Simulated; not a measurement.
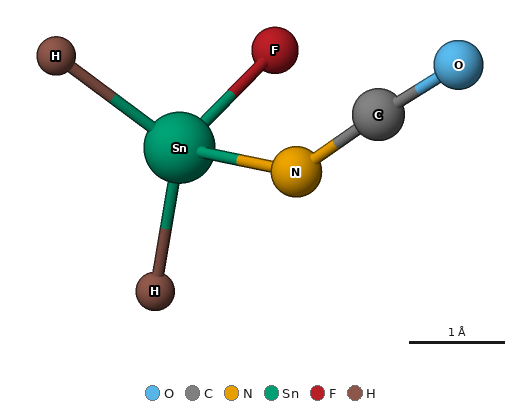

Fig. 1: The structure as given in the input (ball-and-stick view, seen at a tilt). Sticks mark near contacts.

## Geometry relaxation of CH2FNOSn (charge +1)

The run: geometry relaxation of CH2FNOSn, charge +1, multiplicity 2. Method and program: wB97X-V/def2-SVP, UKS, core potentials def2-SVP.

The geometry comes from this level: PBE0-D4/def2-TZVP. Figures and captions count atoms from 1; the log counts them from 0 in places.

**The input**
```yaml
crystal:
  periodic: [false, false, false]
  atoms:
    - {symbol: O, position_ang: [-0.221700, -2.869300, -0.931600]}
    - {symbol: C, position_ang: [-0.121500, -1.906800, -0.283800]}
    - {symbol: "N", position_ang: [-0.020900, -0.958200, 0.449400]}
    - {symbol: Sn, position_ang: [0.157400, 1.031600, 0.318500]}
    - {symbol: F, position_ang: [-0.877100, 1.510000, -1.220100]}
    - {symbol: H, position_ang: [-0.618600, 1.696100, 1.665200]}
    - {symbol: H, position_ang: [1.763800, 1.428500, -0.043200]}
basis:
  gaussian:
    orbitals: def2-SVP
magnetization:
  spin_polarized: true
  initial_magnetization: 1
hamiltonian:
  xc: {name: wB97X-V}
relax: {}
total_charge: 1
```

Run on 1 thread of Arm Neoverse V1, 24 GiB of memory available, shared host.

Run as:
```bash
dft run job.yaml --threads 1 --pin off --max-ram 3480MiB --events-out events.jsonl --progress --plain --runs-dir runs
```

**The program's output**
```
The last accepted step is kept in runs//last_step.txt (removed where the run ends without a failure and the disk answers)
Functional definition: wB97X-V
  name "wB97X-V"
  parameter omega = 0.3/bohr
  parameter cx = 0.167
  parameter cx1 = 0.603
  parameter cx2 = 1.194
  parameter css0 = 0.556
  parameter css1 = -0.257
  parameter cos0 = 1.219
  parameter cos1 = -1.850
  parameter b = 6.0
  parameter c = 0.01
  exchange = spin_sum(e_x_unif_sr(omega)*poly(b97_u_x, 1 - cx, cx1, cx2)) + cx*exact_x_sr(omega) + exact_x_lr(omega)
  correlation = spin_sum(e_c_pw_same_spin*poly(b97_u_same, css0, css1))
      + integral(e_c_pw_opposite_spin*poly(b97_u_opposite, cos0, cos1)) + vv10(b, c)
1077 factors; integrals over basis functions are off by at most 3.6e-4 eV
278 factors; integrals over basis functions are off by at most 7.5e-7 eV
mean field evaluation 1: about -13120.9833 eV, gradient 5.8e1 eV
mean field evaluation 2: about -13108.9669 eV, gradient 8.5e1 eV
mean field evaluation 4: about -13135.4544 eV, gradient 6.4e0 eV
mean field evaluation 8: about -13135.8293 eV, gradient 5.8e-1 eV
mean field evaluation 16: about -13135.8864 eV, gradient 5.5e-3 eV
mean field evaluation 32: about -13135.8864 eV, gradient 6.4e-5 eV
mean field -13135.88640939 eV, -482.7349217215 hartree, gradient 1.1e-6 eV, S^2 0.774116; 2 other end points of the search recorded, 0 dependent functions left out
the calculation of the forces begins
reference -13135.88640768 eV, -482.7349216587 hartree; 27, 26 occupied and 65, 66 virtual orbitals, 1077 factors
relax step   1: F+E_penalty+E_count = -13135.88640939 eV  Δ(F+E_penalty+E_count) = +0.000e0 eV  max|allowed force component| = 3.820e0 eV/Å  Δτ_max = 0.0000 Å  (139 SCF iters, accepted)
these checks for a lower state are left out or cut short: starts, cluster_reference, orbital_swaps, neighbouring_geometries, increment
1077 factors; integrals over basis functions are off by at most 3.7e-4 eV
278 factors; integrals over basis functions are off by at most 8.6e-7 eV
mean field -13136.37472570 eV, -482.7528670147 hartree, gradient 3.3e-6 eV, S^2 0.772022; 0 other end points of the search recorded, 0 dependent functions left out
[... from here on the field's lines of each further geometry are left out, up to the last ...]
relax step   2: F+E_penalty+E_count = -13136.37472570 eV  Δ(F+E_penalty+E_count) = -4.883e-1 eV  max|allowed force component| = 1.155e0 eV/Å  Δτ_max = 0.1979 Å  (70 SCF iters, accepted)
relax step   3: F+E_penalty+E_count = -13136.46626856 eV  Δ(F+E_penalty+E_count) = -9.154e-2 eV  max|allowed force component| = 2.261e-1 eV/Å  Δτ_max = 0.1041 Å  (69 SCF iters, accepted)
relax step   4: F+E_penalty+E_count = -13136.47227001 eV  Δ(F+E_penalty+E_count) = -6.001e-3 eV  max|allowed force component| = 2.072e-1 eV/Å  Δτ_max = 0.0482 Å  (64 SCF iters, accepted)
relax step   5: F+E_penalty+E_count = -13136.47690687 eV  Δ(F+E_penalty+E_count) = -4.637e-3 eV  max|allowed force component| = 1.406e-1 eV/Å  Δτ_max = 0.0621 Å  (68 SCF iters, accepted)
relax step   6: F+E_penalty+E_count = -13136.47945297 eV  Δ(F+E_penalty+E_count) = -2.546e-3 eV  max|allowed force component| = 2.845e-1 eV/Å  Δτ_max = 0.0698 Å  (112 SCF iters, accepted)
relax step   7: F+E_penalty+E_count = -13136.48181405 eV  Δ(F+E_penalty+E_count) = -2.361e-3 eV  max|allowed force component| = 1.323e-1 eV/Å  Δτ_max = 0.0429 Å  (112 SCF iters, accepted)
relax step   8: F+E_penalty+E_count = -13136.48254885 eV  Δ(F+E_penalty+E_count) = -7.348e-4 eV  max|allowed force component| = 7.321e-2 eV/Å  Δτ_max = 0.0539 Å  (70 SCF iters, accepted)
relax step   9: F+E_penalty+E_count = -13136.48257521 eV  Δ(F+E_penalty+E_count) = -2.636e-5 eV  max|allowed force component| = 4.835e-2 eV/Å  Δτ_max = 0.0222 Å  (68 SCF iters, accepted)
relax step  10: F+E_penalty+E_count = -13136.48279762 eV  Δ(F+E_penalty+E_count) = -2.224e-4 eV  max|allowed force component| = 1.981e-2 eV/Å  Δτ_max = 0.0097 Å  (62 SCF iters, accepted)
the calculation of the forces begins
reference -13136.48285064 eV, -482.7568405331 hartree; 27, 26 occupied and 65, 66 virtual orbitals, 1077 factors
relax step  11: F+E_penalty+E_count = -13136.48285237 eV  Δ(F+E_penalty+E_count) = -5.475e-5 eV  max|allowed force component| = 5.344e-3 eV/Å  Δτ_max = 0.0087 Å  (60 SCF iters, accepted)
1077 factors; integrals over basis functions are off by at most 3.5e-4 eV
278 factors; integrals over basis functions are off by at most 1.2e-6 eV
mean field evaluation 192: about -13136.4829 eV, gradient 1.5e-4 eV
```

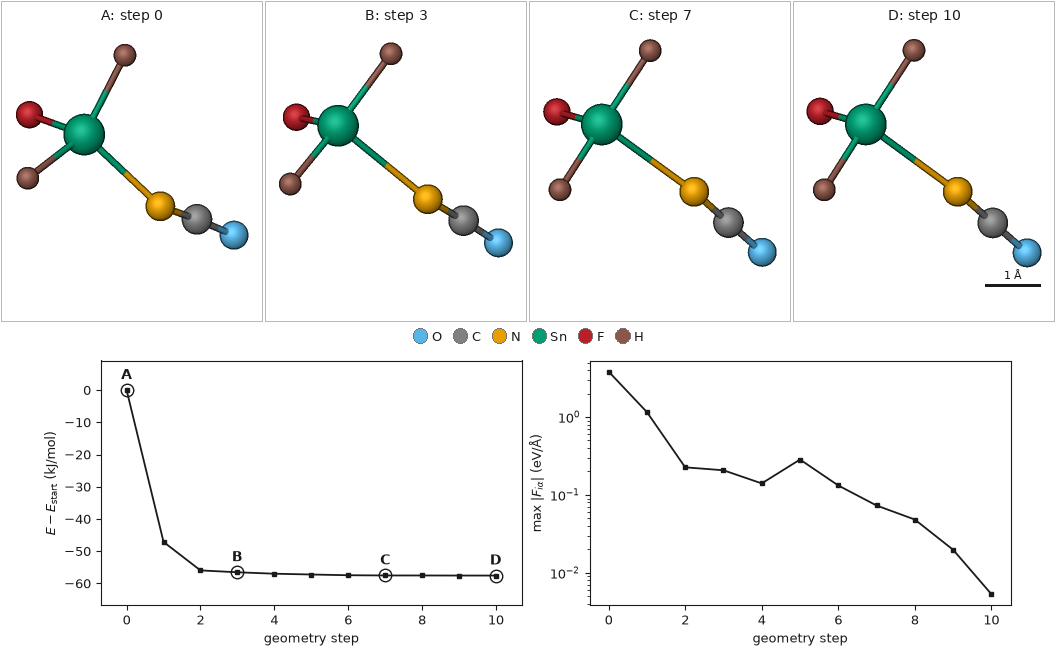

Fig. 2: Frames of the relaxation (ball-and-stick view, seen at a tilt) above the curves, on which the letters mark them (the first geometry is step 0 here and step 1 in the log).

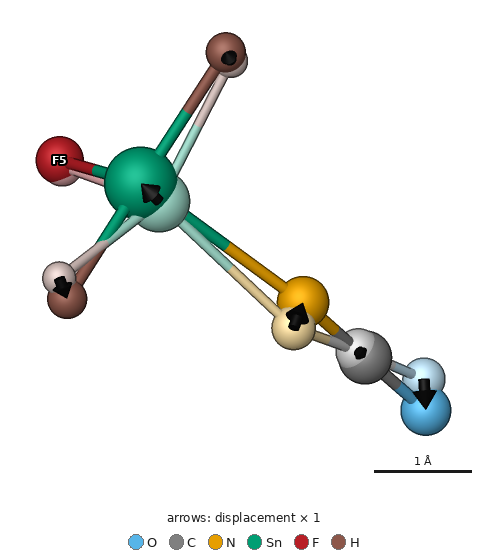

Fig. 3: Start (faint) and end (solid) with the displacements as black arrows, at true length (ball-and-stick view, seen at a tilt). The two geometries are laid on each other by the best rigid fit. The largest moves after the best rigid fit, 0.33 Å, are those of O1 and N3. Largest moves by element: O 0.33 Å, N 0.32 Å, Sn 0.29 Å, H 0.24 Å, C 0.12 Å, F 0.07 Å. Among the contacts that change: N3–Sn4 2.002 → 2.251 Å, C2–N3 1.203 → 1.233 Å, Sn4–H6 1.690 → 1.679 Å, Sn4–F5 1.915 → 1.904 Å. Among the angles that change: C2–N3–Sn4 138.7° → 155.9°, H6–Sn4–H7 120.9° → 132.7°, N3–Sn4–H7 109.3° → 98.5°. The energy falls by 57.5 kJ/mol in 10 geometry steps. The largest force component goes from 3.8 to 0.0053 eV/Å. (Atoms are counted from 1 in the order of the input.)

```
mean field -13136.48285237 eV, -482.7568405967 hartree, gradient 5.5e-6 eV, S^2 0.771484; 3 other end points of the search recorded, 0 dependent functions left out
the calculation of the forces begins
reference -13136.48285064 eV, -482.7568405331 hartree; 27, 26 occupied and 65, 66 virtual orbitals, 1077 factors
Total energy: -13136.48285064 eV, -482.7568405331 hartree
Atom 0 at    -0.409894    -3.056940    -0.741098 Å, force     0.001501     0.000376     0.002412 eV/Å
Atom 1 at    -0.147281    -2.017669    -0.309497 Å, force    -0.002904    -0.003215    -0.005232 eV/Å
Atom 2 at     0.154613    -0.928118     0.183116 Å, force     0.001348     0.000504     0.002250 eV/Å
Atom 3 at     0.201700     1.317202     0.329840 Å, force     0.003249     0.001911     0.005344 eV/Å
Atom 4 at    -0.840833     1.570357    -1.243646 Å, force    -0.002400     0.000738    -0.003550 eV/Å
Atom 5 at    -0.732415     1.494582     1.713887 Å, force    -0.000572     0.000099    -0.000451 eV/Å
Atom 6 at     1.835510     1.552485     0.021797 Å, force    -0.000223    -0.000414    -0.000773 eV/Å
Dipole moment:     0.354831    -0.442729     0.523855 e Å
```

**Trajectory as extended XYZ (Å, eV, eV/Å), 11 frames, from step=1 to step=11**
```
7
Properties=species:S:1:pos:R:3:forces:R:3 step=1 energy=-13135.88641
O    -0.2217   -2.8693   -0.9316    0.0948   0.6427   0.3512
C    -0.1215   -1.9068   -0.2838   -0.5413  -3.2215  -1.7996
N    -0.0209   -0.9582    0.4494    0.3110  -0.0822   1.1708
Sn    0.1574    1.0316    0.3185    0.0125   3.8200   0.2379
F    -0.8771    1.5100   -1.2201    0.0317  -0.4526  -0.0011
H    -0.6186    1.6961    1.6652   -0.0094  -0.2722   0.0321
H     1.7638    1.4285   -0.0432    0.1008  -0.4343   0.0087
7
Properties=species:S:1:pos:R:3:forces:R:3 step=2 energy=-13136.37473
O    -0.2542   -2.8882   -0.9132    0.1124   0.5769   0.2917
C    -0.1042   -1.9079   -0.3120   -0.2333  -0.9416  -0.3375
N     0.0570   -0.9077    0.3918    0.0077  -0.6302  -0.0446
Sn    0.1424    1.2275    0.3425    0.2768   1.1549  -0.3679
F    -0.9134    1.4378   -1.2590    0.3174  -0.1358   0.5371
H    -0.6870    1.6742    1.7492    0.0687  -0.0607  -0.2158
H     1.8209    1.2961   -0.0449   -0.5498   0.0365   0.1370
7
Properties=species:S:1:pos:R:3:forces:R:3 step=3 energy=-13136.46627
O    -0.2968   -2.9596   -0.9072    0.0230   0.0525  -0.0242
C    -0.1217   -1.9742   -0.3331   -0.0486   0.0943   0.2261
N     0.0722   -0.9541    0.3461   -0.0020  -0.1702  -0.1893
Sn    0.1790    1.2918    0.3562   -0.1526   0.0640  -0.1590
F    -0.8905    1.4314   -1.2231    0.0963  -0.0171   0.1535
H    -0.6879    1.7014    1.7313   -0.0401  -0.0522   0.0148
H     1.8071    1.3951   -0.0158    0.1240   0.0287  -0.0219
7
Properties=species:S:1:pos:R:3:forces:R:3 step=4 energy=-13136.47227
O    -0.3204   -2.9651   -0.8895    0.0055  -0.0194  -0.0579
C    -0.1294   -1.9761   -0.3274   -0.0337   0.1079   0.2072
N     0.0839   -0.9508    0.3352    0.0277  -0.0770  -0.1478
Sn    0.1902    1.3036    0.3489   -0.0376  -0.0337   0.0103
F    -0.8828    1.4345   -1.2211    0.0156   0.0127  -0.0045
H    -0.7044    1.6566    1.7249    0.0078  -0.0181  -0.0096
H     1.8244    1.4291   -0.0166    0.0146   0.0275   0.0024
7
Properties=species:S:1:pos:R:3:forces:R:3 step=5 energy=-13136.47691
O    -0.3723   -2.9795   -0.8586    0.0339   0.1009   0.0215
C    -0.1366   -1.9842   -0.3215   -0.0342   0.0093   0.1145
N     0.1282   -0.9509    0.3079    0.0036  -0.0662  -0.1406
Sn    0.1961    1.3088    0.3412    0.0685  -0.0542   0.1095
F    -0.8683    1.4461   -1.2299   -0.0335   0.0161  -0.0802
H    -0.7204    1.6040    1.7198    0.0307  -0.0134  -0.0379
H     1.8346    1.4875   -0.0044   -0.0690   0.0075   0.0131
7
Properties=species:S:1:pos:R:3:forces:R:3 step=6 energy=-13136.47945
O    -0.4276   -2.9906   -0.8176    0.0936   0.2845   0.1219
C    -0.1423   -1.9878   -0.3151   -0.0384  -0.0746   0.0380
N     0.1798   -0.9445    0.2706   -0.0598  -0.1883  -0.1646
Sn    0.2012    1.3122    0.3357    0.0747  -0.0505   0.1131
F    -0.8506    1.4606   -1.2426   -0.0421   0.0179  -0.0761
H    -0.7357    1.5416    1.7142    0.0355   0.0012  -0.0451
H     1.8366    1.5403    0.0091   -0.0635   0.0097   0.0128
7
Properties=species:S:1:pos:R:3:forces:R:3 step=7 energy=-13136.48181
O    -0.4235   -3.0192   -0.7858    0.0366   0.1323   0.0433
C    -0.1477   -1.9996   -0.3147   -0.0296  -0.1061  -0.0011
N     0.1679   -0.9378    0.2309    0.0011  -0.0226  -0.0381
Sn    0.2038    1.3123    0.3342    0.0397  -0.0082   0.0741
F    -0.8446    1.4959   -1.2434   -0.0289   0.0193  -0.0519
H    -0.7320    1.5234    1.7153    0.0227  -0.0060  -0.0319
H     1.8375    1.5569    0.0178   -0.0416  -0.0086   0.0057
7
Properties=species:S:1:pos:R:3:forces:R:3 step=8 energy=-13136.48255
O    -0.4173   -3.0413   -0.7534    0.0069   0.0437   0.0080
C    -0.1457   -2.0088   -0.3104   -0.0051  -0.0732  -0.0073
N     0.1683   -0.9306    0.1997   -0.0135   0.0260  -0.0034
Sn    0.2001    1.3171    0.3308   -0.0148  -0.0200  -0.0197
F    -0.8432    1.5497   -1.2469    0.0142  -0.0018   0.0264
H    -0.7336    1.4994    1.7140   -0.0067   0.0066   0.0014
H     1.8329    1.5465    0.0206    0.0190   0.0186  -0.0054
7
Properties=species:S:1:pos:R:3:forces:R:3 step=9 energy=-13136.48257
O    -0.4152   -3.0557   -0.7441    0.0053   0.0483   0.0152
C    -0.1489   -2.0186   -0.3090    0.0154  -0.0043   0.0122
N     0.1608   -0.9331    0.1904   -0.0204  -0.0327  -0.0349
Sn    0.2040    1.3137    0.3303   -0.0353   0.0268  -0.0236
F    -0.8391    1.5713   -1.2436    0.0155  -0.0188   0.0214
H    -0.7346    1.4934    1.7106    0.0010  -0.0074   0.0088
H     1.8344    1.5610    0.0198    0.0186  -0.0119   0.0008
7
Properties=species:S:1:pos:R:3:forces:R:3 step=10 energy=-13136.48280
O    -0.4128   -3.0534   -0.7438   -0.0035   0.0166   0.0007
C    -0.1493   -2.0152   -0.3103    0.0155   0.0008   0.0134
N     0.1572   -0.9285    0.1870   -0.0076  -0.0198  -0.0130
Sn    0.2035    1.3173    0.3311   -0.0185  -0.0030  -0.0198
F    -0.8402    1.5617   -1.2441    0.0104   0.0023   0.0145
H    -0.7332    1.4935    1.7132    0.0007   0.0036   0.0033
H     1.8362    1.5565    0.0213    0.0030  -0.0004   0.0008
7
Properties=species:S:1:pos:R:3:forces:R:3 step=11 energy=-13136.48285
O    -0.4099   -3.0569   -0.7411    0.0015   0.0004   0.0024
C    -0.1473   -2.0177   -0.3095   -0.0029  -0.0032  -0.0052
N     0.1546   -0.9281    0.1831    0.0013   0.0005   0.0022
Sn    0.2017    1.3172    0.3298    0.0032   0.0019   0.0053
F    -0.8408    1.5704   -1.2436   -0.0024   0.0007  -0.0036
H    -0.7324    1.4946    1.7139   -0.0006   0.0001  -0.0005
H     1.8355    1.5525    0.0218   -0.0002  -0.0004  -0.0008
```

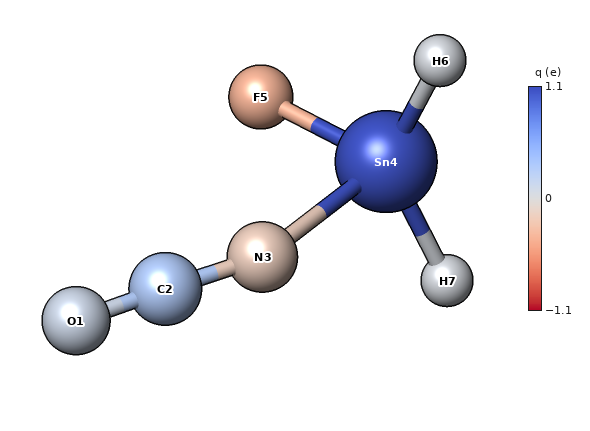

Fig. 4: Mulliken charges, as the colour of each atom (ball-and-stick view, seen at a tilt; atoms are numbered from 1 in the order of the input). By element: O +0.11, C +0.31, N −0.17, Sn +1.06, F −0.38 and H +0.04 e.

**Key numbers**

| quantity | value |
| --- | --- |
| outcome | converged |
| total energy | −482.756841 hartree |
| basis functions | 92 |
| largest force | 0.007 eV/Å |
| ⟨S²⟩ | 0.771 |
| SCF solution under orbital rotations | stable |
| wall time | 7.8 min |
| peak memory | 0.44 GiB |
